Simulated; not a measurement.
# Ba on Ir(111): change of the work function, part 2 of 3

How does Ba on the fcc site change the work function of Ir(111) as the layer fills?

Plane-wave DFT, PBE, built-in PAW.

So far, work function, upper face (eV): step 2 (the clean slab) 5.49.

### 3. The covered slab, k-mesh 4×4×1, coverage 0.111 ML

System of this step: Ba/Ir(111). The cell holds 37 atoms: 36 Ir and 1 Ba. Its edges and angles: a = 8.146 Å, b = 8.146 Å, c = 27.950 Å, α = 90.0°, β = 90.0°, γ = 60.0°. Vacuum lies along c.

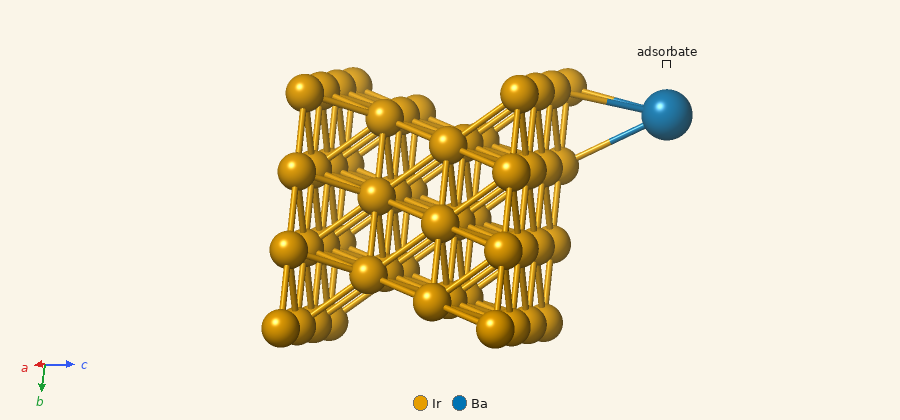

The cell of this step (iridium orange, barium blue). Some periodic images of atoms are drawn too.

The clean slab as it ended is repeated in the plane and the adsorbate is set on one face; the cell's size fixes the coverage, and the k-mesh shrinks with it to keep the sampling density about even. Adsorbate and upper layers relax, since the dipole depends on the height.

input.yaml reads:

```yaml
crystal:
  lattice:
    - [8.1458701194, 0.0, 0.0]
    - [4.0729350597, 7.0545304593, 0.0]
    - [0.0, 0.0, 27.950071296]
  atoms:
    - { symbol: Ir, position: [0.0, 0.0, 0.3220027564] }
    - { symbol: Ir, position: [0.1111111111, 0.1111111111, 0.4013236644] }
    - { symbol: Ir, position: [0.2222222222, 0.2222222222, 0.4805522328] }
    - { symbol: Ir, position: [0.0, 0.0, 0.559400465] }
    - { symbol: Ir, position: [0.0, 0.3333333333, 0.3220027564] }
    - { symbol: Ir, position: [0.1111111111, 0.4444444444, 0.4013236644] }
    - { symbol: Ir, position: [0.2222222222, 0.5555555556, 0.4805522328] }
    - { symbol: Ir, position: [0.0, 0.3333333333, 0.559400465] }
    - { symbol: Ir, position: [0.0, 0.6666666667, 0.3220027564] }
    - { symbol: Ir, position: [0.1111111111, 0.7777777778, 0.4013236644] }
    - { symbol: Ir, position: [0.2222222222, 0.8888888889, 0.4805522328] }
    - { symbol: Ir, position: [0.0, 0.6666666667, 0.559400465] }
    - { symbol: Ir, position: [0.3333333333, 0.0, 0.3220027564] }
    - { symbol: Ir, position: [0.4444444444, 0.1111111111, 0.4013236644] }
    - { symbol: Ir, position: [0.5555555556, 0.2222222222, 0.4805522328] }
    - { symbol: Ir, position: [0.3333333333, 0.0, 0.559400465] }
    - { symbol: Ir, position: [0.3333333333, 0.3333333333, 0.3220027564] }
    - { symbol: Ir, position: [0.4444444444, 0.4444444444, 0.4013236644] }
    - { symbol: Ir, position: [0.5555555556, 0.5555555556, 0.4805522328] }
    - { symbol: Ir, position: [0.3333333333, 0.3333333333, 0.559400465] }
    - { symbol: Ir, position: [0.3333333333, 0.6666666667, 0.3220027564] }
    - { symbol: Ir, position: [0.4444444444, 0.7777777778, 0.4013236644] }
    - { symbol: Ir, position: [0.5555555556, 0.8888888889, 0.4805522328] }
    - { symbol: Ir, position: [0.3333333333, 0.6666666667, 0.559400465] }
    - { symbol: Ir, position: [0.6666666667, 0.0, 0.3220027564] }
    - { symbol: Ir, position: [0.7777777778, 0.1111111111, 0.4013236644] }
    - { symbol: Ir, position: [0.8888888889, 0.2222222222, 0.4805522328] }
    - { symbol: Ir, position: [0.6666666667, 0.0, 0.559400465] }
    - { symbol: Ir, position: [0.6666666667, 0.3333333333, 0.3220027564] }
    - { symbol: Ir, position: [0.7777777778, 0.4444444444, 0.4013236644] }
    - { symbol: Ir, position: [0.8888888889, 0.5555555556, 0.4805522328] }
    - { symbol: Ir, position: [0.6666666667, 0.3333333333, 0.559400465] }
    - { symbol: Ir, position: [0.6666666667, 0.6666666667, 0.3220027564] }
    - { symbol: Ir, position: [0.7777777778, 0.7777777778, 0.4013236644] }
    - { symbol: Ir, position: [0.8888888889, 0.8888888889, 0.4805522328] }
    - { symbol: Ir, position: [0.6666666667, 0.6666666667, 0.559400465] }
    - { symbol: Ba, position: [0.1111111111, 0.1111111111, 0.6779972436] }
kpoints:
  mp_grid: { grid: [4, 4, 1] }
hamiltonian:
  xc: pbe
scf:
  occupations: { method: fermi_dirac, width: 0.1 }
  convergence: { dr2_threshold: 1.0e-08 }
efield:
  axis: 3
  dipole_correction: true
  ramp_position: 0.97
  ramp_width: 0.06
relax:
  f_tol: 0.02
  max_steps: 60
  constraints:
    - { sites: [0, 1, 4, 5, 8, 9, 12, 13, 16, 17, 20, 21, 24, 25, 28, 29, 32, 33] }
output:
  write_potential: true
  write_density: true
  volumetric_format: npy
```

Launch:

```console
> dft run input.yaml --threads 4 --pin off --max-ram 16384MiB --backend cpu --events-out ev --progress --plain --runs-dir out
```

Numbers of over 12 decimals in the logs are rounded to 6 here.

What it wrote:

```text
[...]
Crystal: 37 atoms, lattice volume = 1606.159 Å³
Basis set: ecut = 420 eV, 31359 PW (Γ), exchange–correlation on 120×120×384 points (8 copies of the dense FFT grid, shifted against one another)
Bands: 374, of which v1, the nominal top of the filled ones, is band 311 counted from 1 (310 counted from 0)
Symmetry: 6 space group operations
[...]
k-points: 4 of 16 (time reversal used)
[...]
SCF iter   1: F=—  HF=-435607.180608 eV  |F-HF|=—  |Δ(HF+E_count)|=         —  Δρ=8.37e-3  dr2=1.74e1  ethr=1.77e-3  p=1.245 e·Å  D=1.40e-1 V/Å  ΔV_dip=-3.92 eV  dr2_dipole=1.01e0  V_vac-E_F(+/−)=1.22/5.14 eV  ⟨swp⟩=8.5  Hψ=7000  notcnv=0  defer=16
[...]
SCF iter  13: F=-435606.777587 eV  HF=-435606.777587 eV  |F-HF|=2.33e-10  |Δ(HF+E_count)|=   1.93e-8  Δρ=2.73e-7  dr2=3.07e-9  ethr=1.61e-12  p=1.129 e·Å  D=1.27e-1 V/Å  ΔV_dip=-3.56 eV  dr2_dipole=3.92e-11  V_vac-E_F(+/−)=1.95/5.51 eV  ⟨swp⟩=10.2  Hψ=10855  notcnv=0
SCF 1 converged in 13 iterations: F = -435606.777587 eV  dr2 = 3.07e-9
[...]
relax step   1: F+E_penalty+E_count = -435606.77758745 eV  Δ(F+E_penalty+E_count) = +0.000e0 eV  max|allowed force component| = 2.251e0 eV/Å  Δτ_max = 0.0000 Å  (13 SCF iters, accepted)
[...]
SCF iter   1: F=—  HF=-435607.313443 eV  |F-HF|=—  |Δ(HF+E_count)|=         —  Δρ=2.80e-3  dr2=1.22e0  ethr=1.54e-4  p=1.129 e·Å  D=1.27e-1 V/Å  ΔV_dip=-3.56 eV  dr2_dipole=2.91e-1  V_vac-E_F(+/−)=1.97/5.53 eV  ⟨swp⟩=2.0  Hψ=5372  notcnv=0  defer=25
[...]
eigensolver tolerance schedule calibrated: the retry pair's looser diagonalisation under-reported the residual by θ = 0.21 (0.16/decade); ethr = c·dr2/N_el runs at the constant in force after the calibration composes with the one it found (an armed cap, an earlier calibration), c = 3.7e-2
[...]
SCF iter   2: F=—  HF=-435607.273491 eV  |F-HF|=—  |Δ(HF+E_count)|=   4.00e-2  Δρ=1.17e-3  dr2=6.06e-2  ethr=7.25e-5  p=1.184 e·Å  D=1.33e-1 V/Å  ΔV_dip=-3.73 eV  dr2_dipole=1.23e-2  V_vac-E_F(+/−)=1.78/5.51 eV  ⟨swp⟩=3.0  Hψ=2339  notcnv=0  defer=25
[...]
SCF iter  11: F=-435607.269528 eV  HF=-435607.269528 eV  |F-HF|=1.28e-9  |Δ(HF+E_count)|=   2.29e-8  Δρ=3.11e-7  dr2=3.00e-9  ethr=1.00e-12  p=1.217 e·Å  D=1.37e-1 V/Å  ΔV_dip=-3.83 eV  dr2_dipole=1.08e-10  V_vac-E_F(+/−)=1.68/5.51 eV  ⟨swp⟩=10.5  Hψ=11340  notcnv=0
SCF 2 converged in 11 iterations: F = -435607.269528 eV  dr2 = 3.00e-9
[...]
relax step   2: F+E_penalty+E_count = -435607.26952805 eV  Δ(F+E_penalty+E_count) = -4.919e-1 eV  max|allowed force component| = 2.146e0 eV/Å  Δτ_max = 0.1949 Å  (11 SCF iters, accepted)
SCF iter   1: F=—  HF=-435607.716100 eV  |F-HF|=—  |Δ(HF+E_count)|=         —  Δρ=3.06e-3  dr2=1.35e0  ethr=1.81e-3  p=1.217 e·Å  D=1.37e-1 V/Å  ΔV_dip=-3.83 eV  dr2_dipole=3.66e-1  V_vac-E_F(+/−)=1.70/5.53 eV  ⟨swp⟩=6.5  Hψ=3407  notcnv=0  defer=31
[...]
SCF iter  10: F=-435607.666604 eV  HF=-435607.666604 eV  |F-HF|=1.92e-8  |Δ(HF+E_count)|=   7.25e-8  Δρ=4.32e-7  dr2=5.82e-9  ethr=1.61e-12  p=1.243 e·Å  D=1.40e-1 V/Å  ΔV_dip=-3.91 eV  dr2_dipole=6.23e-11  V_vac-E_F(+/−)=1.60/5.51 eV  ⟨swp⟩=10.2  Hψ=11809  notcnv=0
SCF 3 converged in 10 iterations: F = -435607.666604 eV  dr2 = 5.82e-9
[...]
relax step   3: F+E_penalty+E_count = -435607.66660423 eV  Δ(F+E_penalty+E_count) = -3.971e-1 eV  max|allowed force component| = 1.591e0 eV/Å  Δτ_max = 0.1940 Å  (10 SCF iters, accepted)
[...]
relax step   4: F+E_penalty+E_count = -435607.88122035 eV  Δ(F+E_penalty+E_count) = -2.146e-1 eV  max|allowed force component| = 4.824e-1 eV/Å  Δτ_max = 0.1950 Å  (10 SCF iters, accepted)
[...]
relax step   5: F+E_penalty+E_count = -435607.91172945 eV  Δ(F+E_penalty+E_count) = -3.051e-2 eV  max|allowed force component| = 1.441e-1 eV/Å  Δτ_max = 0.0907 Å  (9 SCF iters, accepted)
[...]
relax step   6: F+E_penalty+E_count = -435607.91558883 eV  Δ(F+E_penalty+E_count) = -3.859e-3 eV  max|allowed force component| = 4.154e-2 eV/Å  Δτ_max = 0.0126 Å  (8 SCF iters, accepted)
SCF iter   1: F=—  HF=-435607.912571 eV  |F-HF|=—  |Δ(HF+E_count)|=         —  Δρ=1.17e-4  dr2=7.08e-4  ethr=2.74e-6  p=1.121 e·Å  D=1.26e-1 V/Å  ΔV_dip=-3.53 eV  dr2_dipole=2.12e-4  V_vac-E_F(+/−)=1.98/5.51 eV  ⟨swp⟩=2.0  Hψ=2374  notcnv=0  defer=49
[...]
SCF iter   7: F=-435607.915780 eV  HF=-435607.915780 eV  |F-HF|=4.77e-9  |Δ(HF+E_count)|=   3.57e-8  Δρ=2.22e-7  dr2=1.11e-9  ethr=1.61e-12  p=1.120 e·Å  D=1.26e-1 V/Å  ΔV_dip=-3.53 eV  dr2_dipole=1.16e-11  V_vac-E_F(+/−)=1.98/5.51 eV  ⟨swp⟩=9.8  Hψ=11164  notcnv=0
SCF 7 converged in 7 iterations: F = -435607.915780 eV  dr2 = 1.11e-9
relax step   7: F+E_penalty+E_count = -435607.91578006 eV  Δ(F+E_penalty+E_count) = -1.912e-4 eV  max|allowed force component| = 1.342e-2 eV/Å  Δτ_max = 0.0037 Å  (7 SCF iters, accepted)
NSCF: frozen V_eff on 4 k-points
[...]
SCF converged after 7 iterations
Free energy (F): -435607.915780 eV
[...]
Internal energy: -435606.633658 eV  (E = F + TS)
E sigma→0 (E₀):  -435607.274719 eV
Entropy (-TS):   -1.282122 eV (-34.652 meV/atom)
Fermi energy:    5.962186 eV
Dipole field:    D = 0.126180 V/Å  (p = 1.119994 e·Å, saw-weighted, corrected)
Work function:   Φ+ = 1.9785 eV   Φ− = 5.5053 eV
[...]
--- Forces (eV/Å), atoms counted from 1 ---
  atom   1  Ir     0.01220441     0.00704622     0.15612917
  atom   2  Ir     0.00000000    -0.00000000    -0.05551060
  atom   3  Ir    -0.00178191    -0.00102878     0.00200691
  atom   4  Ir    -0.01162322    -0.00671067    -0.00373998
  atom   5  Ir     0.00000000    -0.01409244     0.15612917
  atom   6  Ir     0.03509599    -0.02511310    -0.16836625
  atom   7  Ir    -0.00118935     0.00068667    -0.00091063
  atom   8  Ir    -0.00000000     0.01342133    -0.00373998
  atom   9  Ir    -0.04402511     0.02541791     0.20368119
  atom  10  Ir     0.03929658    -0.01783747    -0.16836625
  atom  11  Ir    -0.00000000     0.00205757     0.00200691
  atom  12  Ir    -0.00337505     0.00194859    -0.00199761
  atom  13  Ir    -0.01220441     0.00704622     0.15612917
  atom  14  Ir    -0.00420059     0.04295057    -0.16836625
  atom  15  Ir    -0.00000000    -0.00137334    -0.00091063
  atom  16  Ir     0.01162322    -0.00671067    -0.00373998
  atom  17  Ir    -0.00214748    -0.00123985     0.13237765
  atom  18  Ir     0.00000000     0.00000000    -0.09587368
  atom  19  Ir     0.00118935     0.00068667    -0.00091063
  atom  20  Ir     0.00168662     0.00097377    -0.00173997
  atom  21  Ir     0.00000000     0.00247969     0.13237765
  atom  22  Ir    -0.03929658    -0.01783747    -0.16836625
  atom  23  Ir    -0.00497807     0.00287409     0.00445769
  atom  24  Ir    -0.00000000    -0.00194754    -0.00173997
  atom  25  Ir     0.00000000    -0.05083582     0.20368119
  atom  26  Ir     0.00420059     0.04295057    -0.16836625
  atom  27  Ir     0.00178191    -0.00102878     0.00200691
  atom  28  Ir    -0.00000000    -0.00389718    -0.00199761
  atom  29  Ir     0.00214748    -0.00123985     0.13237765
  atom  30  Ir    -0.03509599    -0.02511310    -0.16836625
  atom  31  Ir    -0.00000000    -0.00574818     0.00445769
  atom  32  Ir    -0.00168662     0.00097377    -0.00173997
  atom  33  Ir     0.04402511     0.02541791     0.20368119
  atom  34  Ir     0.00000000    -0.00000000    -0.31754991
  atom  35  Ir     0.00497807     0.00287409     0.00445769
  atom  36  Ir     0.00337505     0.00194859    -0.00199761
  atom  37  Ba    -0.00000000    -0.00000000     0.00834375
  max |Σ_I F_I| component: 5.35e-6 eV/Å
--- Band table (eV) ---
  k-point 0: bands = [... 307 lower, 5.7162, 5.7162, 5.7210, 5.9031, 5.9429, 5.9429, 5.9494, 5.9752, ... 59 higher]
  k-point 1: bands = [... 307 lower, 5.6094, 5.8554, 5.8592, 6.0096, 6.0344, 6.0479, 6.0701, 6.1205, ... 59 higher]
  k-point 2: bands = [... 307 lower, 5.6970, 5.9033, 5.9282, 5.9922, 6.0066, 6.0678, 6.0719, 6.0740, ... 59 higher]
  k-point 3: bands = [... 307 lower, 5.7424, 5.8395, 5.9512, 5.9715, 6.0847, 6.1794, 6.2321, 6.2898, ... 59 higher]
--- Relaxed structure (7 steps of the walk, 7 accepted, 0 SCFs on fresh bases) ---
  F+E_penalty+E_count = -435607.91578006 eV   max|allowed force component| = 1.342e-2 eV/Å
  atoms:
    - { symbol: Ir, position: [1.1111113280699723e-11, 1.1111113280699722e-11, 0.3220027564] }
    - { symbol: Ir, position: [0.111111, 0.111111, 0.4013236644] }
    - { symbol: Ir, position: [0.221897, 0.221897, 0.480874] }
    - { symbol: Ir, position: [-0.0016165, -0.0016165, 0.560110] }
    - { symbol: Ir, position: [1.1111084274872951e-11, 0.333333, 0.3220027564] }
    - { symbol: Ir, position: [0.111111, 0.444444, 0.4013236644] }
    - { symbol: Ir, position: [0.222258, 0.555538, 0.480978] }
    - { symbol: Ir, position: [-0.0016165, 0.336566, 0.560110] }
    - { symbol: Ir, position: [-2.2222224060897133e-11, 0.666667, 0.3220027564] }
    - { symbol: Ir, position: [0.111111, 0.777778, 0.4013236644] }
    - { symbol: Ir, position: [0.221897, 0.889539, 0.480874] }
    - { symbol: Ir, position: [-0.000309137, 0.666821, 0.559742] }
    - { symbol: Ir, position: [0.333333, 1.1111113280699722e-11, 0.3220027564] }
    - { symbol: Ir, position: [0.444444, 0.111111, 0.4013236644] }
    - { symbol: Ir, position: [0.555538, 0.222258, 0.480978] }
    - { symbol: Ir, position: [0.336566, -0.0016165, 0.560110] }
    - { symbol: Ir, position: [0.333333, 0.333333, 0.3220027564] }
    - { symbol: Ir, position: [0.444444, 0.444444, 0.4013236644] }
    - { symbol: Ir, position: [0.555538, 0.555538, 0.480978] }
    - { symbol: Ir, position: [0.333584, 0.333584, 0.560182] }
    - { symbol: Ir, position: [0.333333, 0.666667, 0.3220027564] }
    - { symbol: Ir, position: [0.444444, 0.777778, 0.4013236644] }
    - { symbol: Ir, position: [0.556653, 0.888340, 0.480243] }
    - { symbol: Ir, position: [0.333584, 0.666166, 0.560182] }
    - { symbol: Ir, position: [0.666667, -2.2222204306928902e-11, 0.3220027564] }
    - { symbol: Ir, position: [0.777778, 0.111111, 0.4013236644] }
    - { symbol: Ir, position: [0.889539, 0.221897, 0.480874] }
    - { symbol: Ir, position: [0.666821, -0.000309137, 0.559742] }
    - { symbol: Ir, position: [0.666667, 0.333333, 0.3220027564] }
    - { symbol: Ir, position: [0.777778, 0.444444, 0.4013236644] }
    - { symbol: Ir, position: [0.888340, 0.556653, 0.480243] }
    - { symbol: Ir, position: [0.666166, 0.333584, 0.560182] }
    - { symbol: Ir, position: [0.666667, 0.666667, 0.3220027564] }
    - { symbol: Ir, position: [0.777778, 0.777778, 0.4013236644] }
    - { symbol: Ir, position: [0.888340, 0.888340, 0.480243] }
    - { symbol: Ir, position: [0.666821, 0.666821, 0.559742] }
    - { symbol: Ba, position: [0.111111, 0.111111, 0.653502] }
```

Run time: 17 min. Hardware: 4 threads of Arm Neoverse V1, shared host; peak memory 10 GiB.

Step by step:

```
step  energy less that of the first step (eV)  largest force component (eV/Å)
   1                                   0.0000                          2.2508
   2                                  -0.4919                          2.1459
   3                                  -0.8890                          1.5913
   4                                  -1.1036                          0.4824
   5                                  -1.1341                          0.1441
   6                                  -1.1380                          0.0415
   7                                  -1.1382                          0.0134
```

Forces are held to the 6 operations that the run works with; a distortion that breaks them can't arise in this run.

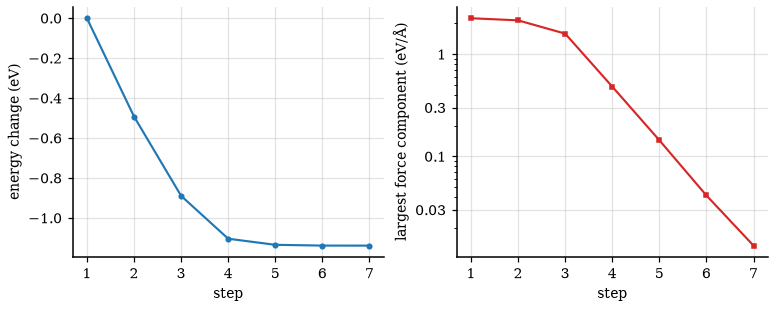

Energy and largest force along the relaxation.

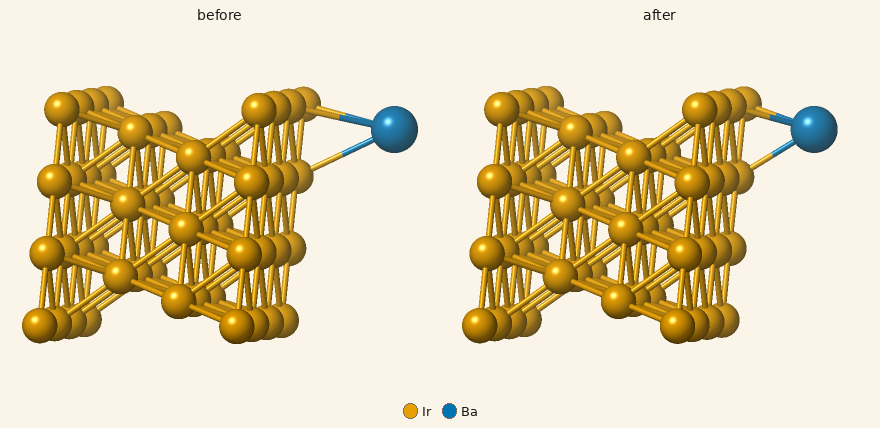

The structure before and after the relaxation, drawn at the same scale.

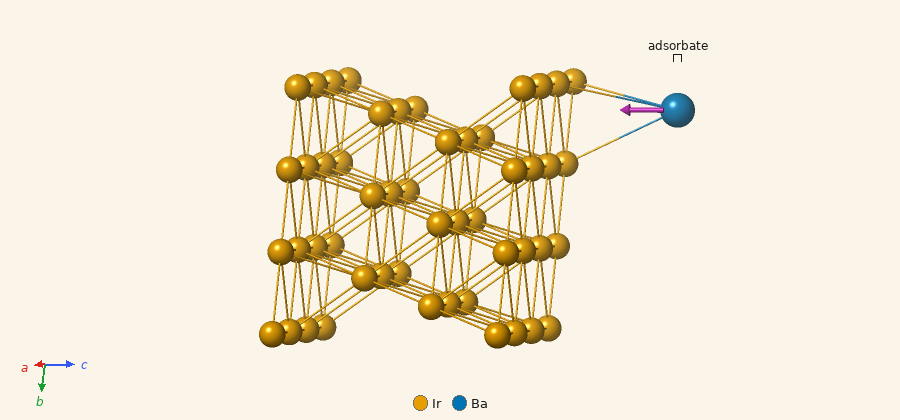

Displacements in the relaxation, exaggerated; the longest in the cell stands for 0.68 Å. Some periodic images of atoms are drawn too.

The atoms that moved most (Å):

```
atom      dx      dy      dz  length
Ba37   0.000   0.000  -0.685   0.685
 Ir8   0.000   0.023   0.020   0.030
 Ir4  -0.020  -0.011   0.020   0.030
Ir16   0.020  -0.011   0.020   0.030
Ir32  -0.003   0.002   0.022   0.022
Ir20   0.003   0.002   0.022   0.022
Ir24   0.000  -0.004   0.022   0.022
Ir15   0.000   0.000   0.012   0.012
```

The relaxed structure:

```
Ir Ba
1.0
     8.14587    0.00000    0.00000
     4.07294    7.05453    0.00000
     0.00000    0.00000   27.95007
Ir Ba
36 1
Direct
  0.00000 0.00000 0.32200
  0.11111 0.11111 0.40132
  0.22190 0.22190 0.48087
  0.99838 0.99838 0.56011
  0.00000 0.33333 0.32200
  0.11111 0.44444 0.40132
  0.22226 0.55554 0.48098
  0.99838 0.33657 0.56011
  0.00000 0.66667 0.32200
  0.11111 0.77778 0.40132
  0.22190 0.88954 0.48087
  0.99969 0.66682 0.55974
  0.33333 0.00000 0.32200
  0.44444 0.11111 0.40132
  0.55554 0.22226 0.48098
  0.33657 0.99838 0.56011
  0.33333 0.33333 0.32200
  0.44444 0.44444 0.40132
  0.55554 0.55554 0.48098
  0.33358 0.33358 0.56018
  0.33333 0.66667 0.32200
  0.44444 0.77778 0.40132
  0.55665 0.88834 0.48024
  0.33358 0.66617 0.56018
  0.66667 0.00000 0.32200
  0.77778 0.11111 0.40132
  0.88954 0.22190 0.48087
  0.66682 0.99969 0.55974
  0.66667 0.33333 0.32200
  0.77778 0.44444 0.40132
  0.88834 0.55665 0.48024
  0.66617 0.33358 0.56018
  0.66667 0.66667 0.32200
  0.77778 0.77778 0.40132
  0.88834 0.88834 0.48024
  0.66682 0.66682 0.55974
  0.11111 0.11111 0.65350
```

This step gave:

| Property | Result |
| --- | --- |
| energy at zero smearing | -435607.2747 eV |
| work function, upper face | 1.979 eV |
| work function, lower face | 5.505 eV |
| dipole along the normal | 1.120 e·Å |
| step between the vacuum levels | -3.527 eV |

Running mean over 2.217 Å of the planar mean; the ramp of the sawtooth is left out. Table of electron's electrostatic potential energy less the Fermi level by z:

```
z (Å)  electron's electrostatic potential energy less the Fermi level (eV)
    4                                                                 5.50
    5                                                                 5.50
    6                                                                 5.43
    7                                                                 4.28
    8                                                                -5.50
    9                                                                -12.7
   10                                                                -13.3
   11                                                                -13.5
   12                                                                -13.5
   13                                                                -13.5
   14                                                                -13.4
   15                                                                -13.2
   16                                                                -11.9
   17                                                                -2.54
   18                                                                 1.12
   19                                                                0.844
   20                                                                 1.63
   21                                                                 1.94
   22                                                                 1.97
   23                                                                 1.98
   24                                                                 1.98
```

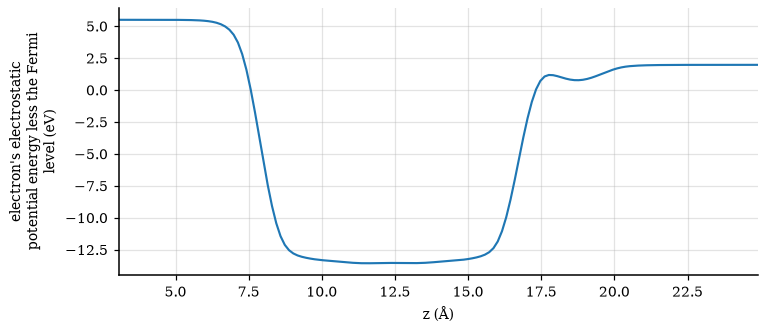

Electron's electrostatic potential energy less the Fermi level against z.

The relaxation took 7 steps and lowered the energy by 1.1 eV; the largest force on the free atoms ends at 0.013 eV/Å.

The covered face has 1.98 eV, -3.51 eV against the clean one; the bare back face has moved by +0.01 eV, a measure of how thin the slab is.

(Part 2 of 3 ends here.)

[Logs are printed without paths, hosts, clocks, repeated set-up lines and the standing remarks that a program may print on its own settings, such as how far it seeks lower states.]

[Hosts, paths, dates, database ids (printed as entryN), source tags and the programs' standing remarks are cut or masked in the printed files.]

[Maps of the electrostatic potential energy from the program leave out the sawtooth potential of an applied field or a dipole correction, so their vacuum need not be flat; planar profiles and work functions include it.]
